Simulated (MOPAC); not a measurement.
# CH4AlNO (SMILES N[C](=O)[AlH2]): MNDO

Aim: the vertical ionisation energy of CH4AlNO at MNDO, from 2 runs. 

The results are computed with MOPAC 23.2.5.

3 further runs of the same task are left out: 3 set aside as unsound or not needed.

## 1. The system as given

CH4AlNO has 8 atoms, charge 0, and is taken as a singlet. As SMILES, `N[C](=O)[AlH2]`. Geometry: optimised at MNDO. This is one conformer, not always the lowest.

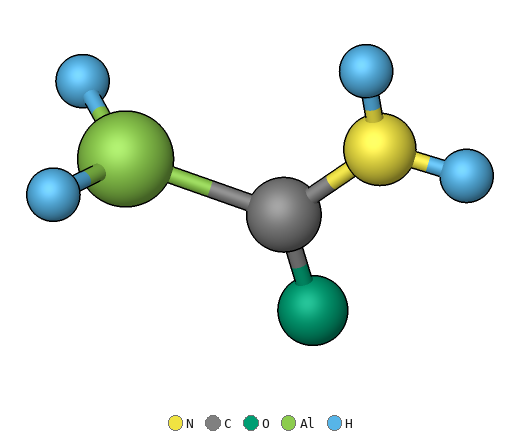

The structure, seen from a chosen angle (nitrogen yellow, carbon grey, oxygen teal, aluminium green, hydrogen blue).

## 2. Vibrational wavenumbers at MNDO

Contents of job.mop:

```
force thermo(200,600,200) singlet mndo aux(precision=6) threads=1
frequencies of CH4AlNO
N[C](=O)[AlH2]
N      0.304865 +1     0.634742 +1     1.212289 +1
C     -0.335000 +1     0.510305 +1    -0.029381 +1
O     -1.006589 +1     1.487533 +1    -0.386582 +1
Al    -0.162803 +1    -1.023806 +1    -1.038954 +1
H      0.859332 +1    -0.096050 +1     1.589832 +1
H      0.236764 +1     1.442105 +1     1.791548 +1
H     -1.073874 +1    -2.065579 +1    -0.842800 +1
H      0.883854 +1    -1.111162 +1    -1.961220 +1
```

Launch:

```sh
$ mopac job.mop
```

job.out:

```text
MOPAC v23.2.5
MNDO CALCULATION RESULTS
[...]
           Empirical Formula: C H4 N O Al  =     8 atoms
      MOLECULAR POINT GROUP   :   Cs
[...]
 DIPOLE           X         Y         Z       TOTAL
 POINT-CHG.    -0.267    -3.510    -0.005     3.520
 HYBRID        -1.012     0.502    -0.017     1.130
 SUM           -1.279    -3.008    -0.023     3.268
          GRADIENT NORM =   0.13373
[...]
          ZERO POINT ENERGY      32.730 KCAL/MOL
[...]
 FREQUENCY            90.49         Al4 -- H 8         +38.1% (303.4%)      0.0%
[...]
 FREQUENCY           192.49         N 1 -- H 5         +24.6% (122.2%)      0.0%
[...]
 FREQUENCY          2124.63         Al4 -- H 8         +49.8% ( 70.3%)     98.1%
[...]
 FREQUENCY          2135.53         Al4 -- H 7         +49.6% ( 71.3%)     98.7%
[...]
 FREQUENCY          3632.76         N 1 -- H 6         +97.9% ( 99.7%)    100.0%
[...]
 FREQUENCY          3674.34         N 1 -- H 5         +97.4% ( 99.9%)    100.0%
[...]
   TEMP. (K)   PARTITION FUNCTION   H.O.F.    ENTHALPY  HEAT CAPACITY ENTROPY
                                   KCAL/MOL   CAL/MOLE    CAL/K/MOL  CAL/K/MOL
 298.00  VIB.     0.1188D+02                  1902.4577    12.8422    11.3019
         ROT.     0.6725D+05                   888.2803     2.9808    25.0708
         INT.     0.7988D+06                  2790.7380    15.8230    36.3727
         TRA.     0.6034D+27                  1480.4672     4.9680    38.7789
         TOT.                      -28.309    4271.2052    20.7910    75.1516
 200.00  VIB.     0.4173D+01                   831.5170     8.8680     6.9968
         ROT.     0.3697D+05                   596.1613     2.9808    23.8822
[...]
           FORCE CONSTANT IN CARTESIAN COORDINATES (Millidynes/A)
    ATOM   CHEMICAL       X               Y               Z
   NUMBER   SYMBOL  FORCE CONSTANT  FORCE CONSTANT  FORCE CONSTANT
      1       N       13.766902       12.299030        0.237899
      2       C       10.513533       16.109397        2.033253
      3       O        4.457553       14.037337        0.468772
      4      Al        2.030088        3.605629        4.396888
      5       H        2.914627        5.775319        0.092158
      6       H        3.106780        5.432096        0.189930
      7       H        0.301266        0.650548        2.057805
      8       H        0.298125        0.649764        2.061731
[...]
 * JOB ENDED NORMALLY *
[...]
```

It took 0.06 s on 1 thread of Intel Xeon 6975P-C (Granite Rapids), shared host.

## 3. The doublet cation: the energy at MNDO

Contents of run.mop:

```
MNDO DOUBLET CHARGE=1 DISP 1SCF AUX(PRECISION=9) THREADS=1


N      0.304865 +1     0.634742 +1     1.212289 +1
C     -0.335000 +1     0.510305 +1    -0.029381 +1
O     -1.006589 +1     1.487533 +1    -0.386582 +1
Al    -0.162803 +1    -1.023806 +1    -1.038954 +1
H      0.859332 +1    -0.096050 +1     1.589832 +1
H      0.236764 +1     1.442105 +1     1.791548 +1
H     -1.073874 +1    -2.065579 +1    -0.842800 +1
H      0.883854 +1    -1.111162 +1    -1.961220 +1
```

Launch:

```sh
$ mopac run.mop
```

run.out:

```text
MOPAC v23.2.5
MNDO CALCULATION RESULTS
[...]
           Empirical Formula: C H4 N O Al  =     8 atoms
      MOLECULAR POINT GROUP   :   Cs
[...]
     SCF FIELD WAS ACHIEVED
[...]
                              SUM =        190.38894 KCAL/MOL = FINAL HEAT OF FORMATION
          TOTAL ENERGY            =       -752.16627 EV
          ELECTRONIC ENERGY       =      -1989.85195 EV
          CORE-CORE REPULSION     =       1237.68568 EV
          COSMO AREA              =        112.22 SQUARE ANGSTROMS
          COSMO VOLUME            =         99.47 CUBIC ANGSTROMS
          IONIZATION POTENTIAL    =         16.165510 EV
          ALPHA SOMO LUMO (EV)    =        -16.227 -5.468
          BETA  SOMO LUMO (EV)    =        -16.166 -8.807
          NO. OF ALPHA ELECTRONS  =         11
          NO. OF BETA  ELECTRONS  =         10
          MOLECULAR WEIGHT        =         73.0302         POINT GROUP:  Cs
[...]
                             CARTESIAN COORDINATES
   1    N        0.304865000     0.634742000     1.212289000
   2    C       -0.335000000     0.510305000    -0.029381000
   3    O       -1.006589000     1.487533000    -0.386582000
   4   Al       -0.162803000    -1.023806000    -1.038954000
   5    H        0.859332000    -0.096050000     1.589832000
   6    H        0.236764000     1.442105000     1.791548000
   7    H       -1.073874000    -2.065579000    -0.842800000
   8    H        0.883854000    -1.111162000    -1.961220000
           Empirical Formula: C H4 N O Al  =     8 atoms
      MOLECULAR POINT GROUP   :   Cs
[...]
              NET ATOMIC CHARGES AND DIPOLE CONTRIBUTIONS
  ATOM NO.   TYPE          CHARGE      No. of ELECS.   s-Pop       p-Pop
    1          N           0.068808        4.9312     1.53061     3.40058
    2          C           0.031133        3.9689     1.37889     2.58997
    3          O          -0.090796        6.0908     1.89334     4.19746
    4         Al           0.955292        2.0447     0.93680     1.10791
    5          H           0.238071        0.7619     0.76193
    6          H           0.227397        0.7726     0.77260
    7          H          -0.215142        1.2151     1.21514
    8          H          -0.214762        1.2148     1.21476
 DIPOLE           X         Y         Z       TOTAL
 POINT-CHG.     2.454    -0.929     3.585     4.443
 HYBRID         0.145     1.091     1.210     1.636
 SUM            2.598     0.162     4.796     5.457
[...]
                    (S**2)  =    0.842847
[...]
 * JOB ENDED NORMALLY *
[...]
```

Run time: 0.04 s. Hardware: 1 thread of Intel Xeon 6975P-C (Granite Rapids), shared host.

## 4. Results

At MNDO:

| quantity | value |
| --- | --- |
| run 2, MNDO: heat of formation | -28.3 kcal/mol |
| run 2, MNDO: lowest harmonic wavenumber | 90 cm⁻¹ |
| run 2, MNDO: highest harmonic wavenumber | 3674 cm⁻¹ |
| run 2, MNDO: zero-point energy | 136.9 kJ/mol |
| doublet cation: total energy | -27.64160 Eh |
| doublet cation: HOMO energy (over α and β) | -16.17 eV |
| doublet cation: LUMO energy (over α and β) | -8.81 eV |
| doublet cation: heat of formation | 190.4 kcal/mol |
| doublet cation: ⟨S²⟩ | 0.843 |
| vertical ionisation energy (to the doublet cation) | 9.484 eV |

What this shows: The vertical ionisation energy comes to 9.48 eV (219 kcal/mol). All 18 modes (run 2, MNDO) are real, so the shape is a minimum at this level.
